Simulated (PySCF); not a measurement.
# Run report: C$_{4}$H$_{12}$GeO$_{4}$, NMR shielding calculation

System: C$_{4}$H$_{12}$GeO$_{4}$, SMILES C[O][Ge]([O]C)([O]C)[O]C.
Method: GIAO PBE0/pcSseg-1 NMR shielding, non-relativistic, IEF-PCM cyclohexane (PySCF 2.14.0).

The geometry comes from this level: PBE0-D3(BJ)/def2-SVP. It belongs to a series of runs on one base structure; here: solvent cyclohexane. Figures and captions count atoms from 1; the log counts them from 0 in places.

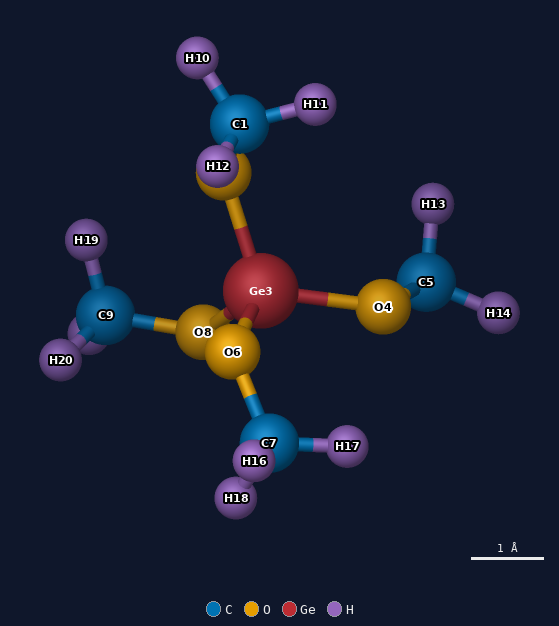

Figure 1. The structure as given in the input (ball-and-stick view, seen at an oblique angle; atoms are numbered from 1 in the order of the input). Sticks mark near contacts. Bond lengths as drawn: C–H 1.10 Å, C–O 1.41 Å and Ge–O 1.75 Å.

### The input
```
{"job": {"kind": "nmr", "xc": "PBE0", "basis": "pcSseg-1", "solvent": "cyclohexane", "pop": false}, "charge": 0, "multiplicity": 1}
C     -1.621965     0.448320     2.194593
O     -0.754530    -0.435550     1.525330
Ge    -0.010612    -0.007343    -0.003480
O     -1.062617    -0.081315    -1.403476
C     -1.463562    -1.312501    -1.956668
O      0.513701     1.659000     0.144691
C      0.911266     2.402018    -0.983234
O      1.268497    -1.174129    -0.277100
C      2.161968    -1.532367     0.749686
H     -1.787598     0.059429     3.210987
H     -2.602938     0.519554     1.691629
H     -1.199587     1.464358     2.273597
H     -2.215278    -1.818857    -1.325362
H     -1.920175    -1.113035    -2.938045
H     -0.612311    -1.999399    -2.099976
H      1.001998     3.456985    -0.682725
H      0.177330     2.334603    -1.804177
H      1.892176     2.070039    -1.368158
H      1.637624    -1.780997     1.688097
H      2.887134    -0.726101     0.961261
H      2.724682    -2.418949     0.419706
```

The first line tells a small driver script what to run in PySCF; the rest is the geometry in Å.

Hardware: 1 CPU thread, shared host.

Launch command:
```bash
OMP_NUM_THREADS=1 python <driver script> task.json out
```

### Output
```
coarse grid: 78520 points
cycle   1  E = -2536.2624616602  dE =  3.565e-01  |g| = 1.489e+00  |ddm| = 4.132e+00
cycle   2  E = -2535.8936841481  dE =  3.688e-01  |g| = 2.100e+00  |ddm| = 2.153e+00
cycle   3  E = -2536.5513793898  dE = -6.577e-01  |g| = 1.305e-01  |ddm| = 1.420e+00
cycle   4  E = -2536.5540503707  dE = -2.671e-03  |g| = 4.757e-02  |ddm| = 8.147e-02
cycle   5  E = -2536.5543114669  dE = -2.611e-04  |g| = 9.155e-03  |ddm| = 2.669e-02
cycle   6  E = -2536.5543242898  dE = -1.282e-05  |g| = 1.106e-03  |ddm| = 7.457e-03
cycle   7  E = -2536.5543245147  dE = -2.250e-07  |g| = 3.602e-04  |ddm| = 1.255e-03
final grid: 167168 points
cycle   8  E = -2536.5543426315  dE = -4.972e-08  |g| = 4.843e-04  |ddm| = 1.319e-03
cycle   9  E = -2536.5543425697  dE =  6.175e-08  |g| = 7.690e-04  |ddm| = 8.143e-04
cycle  10  E = -2536.5543426750  dE = -1.053e-07  |g| = 6.625e-05  |ddm| = 4.899e-04
cycle  11  E = -2536.5543426759  dE = -8.677e-10  |g| = 1.284e-05  |ddm| = 5.349e-05
```

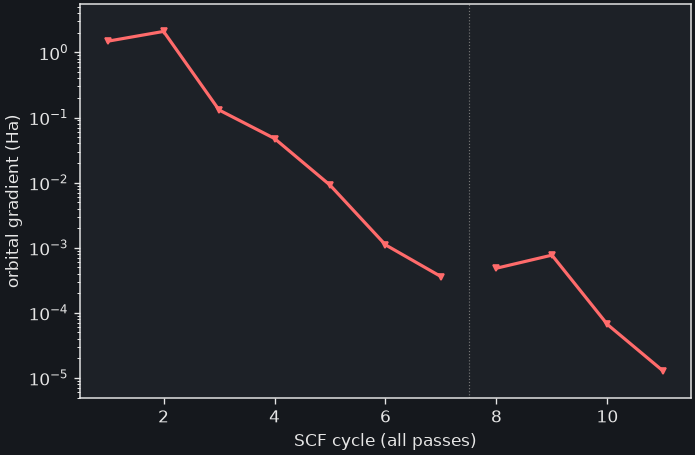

Figure 2. Convergence of the self-consistent field: orbital gradient against the SCF cycle. The dotted line marks the change from a coarse to the final integration grid. The first 7 cycles use a coarse grid, the final grid takes over at cycle 8, and the field converges after 11 cycles in all.

```
converged SCF energy = -2536.5543426759

GIAO shielding tensors (ppm)
atom      isotropic    diamagn.    paramagn.     s11        s22        s33       span
  0 C      130.135     242.404    -112.269    102.167    103.346    184.893     82.727
  1 O      316.960     405.688     -88.728    265.375    315.276    370.229    104.854
  2 Ge    1376.271    2763.366   -1387.095   1360.013   1362.270   1406.530     46.517
  3 O      316.668     405.724     -89.056    263.531    317.199    369.274    105.743
  4 C      130.124     242.437    -112.313    101.986    103.428    184.958     82.972
  5 O      317.283     405.735     -88.452    265.278    316.959    369.611    104.333
  6 C      130.149     242.471    -112.322    102.188    103.380    184.878     82.690
  7 O      316.981     405.690     -88.710    264.472    317.043    369.427    104.955
  8 C      130.216     242.501    -112.285    102.138    103.563    184.947     82.809
  9 H       27.581      27.824      -0.243     23.056     24.667     35.020     11.963
 10 H       27.577      29.288      -1.710     22.800     24.939     34.993     12.192
 11 H       27.454      29.752      -2.298     21.911     26.032     34.419     12.508
 12 H       27.569      29.267      -1.698     22.767     24.960     34.979     12.212
 13 H       27.580      27.823      -0.242     23.060     24.657     35.024     11.964
 14 H       27.455      29.737      -2.282     21.901     26.034     34.430     12.529
 15 H       27.582      27.844      -0.262     23.063     24.663     35.020     11.957
 16 H       27.455      29.744      -2.289     21.918     26.011     34.436     12.518
 17 H       27.574      29.350      -1.776     22.777     24.961     34.983     12.206
 18 H       27.461      29.762      -2.301     21.926     26.028     34.430     12.504
 19 H       27.572      29.340      -1.768     22.757     24.985     34.974     12.217
 20 H       27.583      27.839      -0.256     23.059     24.661     35.028     11.969
```

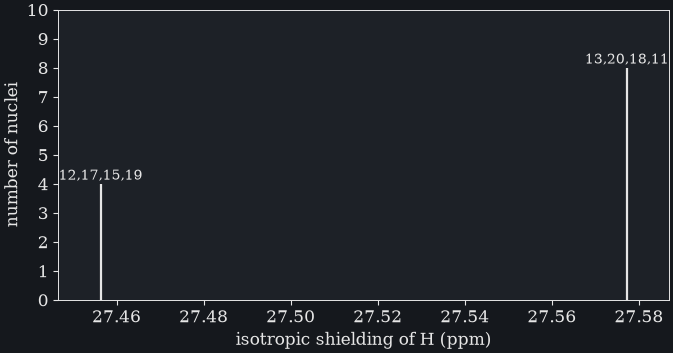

Figure 3. Isotropic shieldings of the hydrogen nuclei in this fixed geometry, labelled by atom number; shielding grows to the right, so chemical shift grows to the left. The least shielded is H12 (27.5 ppm), the most shielded H21 (27.6 ppm).

### Results in brief

```json
{"quantity": "outcome", "value": "converged"}
{"quantity": "total energy", "value": "−2536.554343 hartree"}
{"quantity": "HOMO", "value": "−8.05 eV"}
{"quantity": "LUMO", "value": "0.36 eV"}
{"quantity": "dipole moment", "value": "0.05 D"}
{"quantity": "isotropic shielding, C", "value": "130.1 to 130.2 ppm"}
{"quantity": "isotropic shielding, O", "value": "316.7 to 317.3 ppm"}
{"quantity": "isotropic shielding, Ge", "value": "1376.3 ppm"}
{"quantity": "isotropic shielding, H", "value": "27.5 to 27.6 ppm"}
{"quantity": "wall time", "value": "2.1 min"}
{"quantity": "peak memory", "value": "1.3 GiB"}
```

Spin–orbit coupling is left out, which matters for the heavy atoms.

Hardware used: one thread of Intel Xeon at 2.5 GHz. The machine was shared with other jobs.
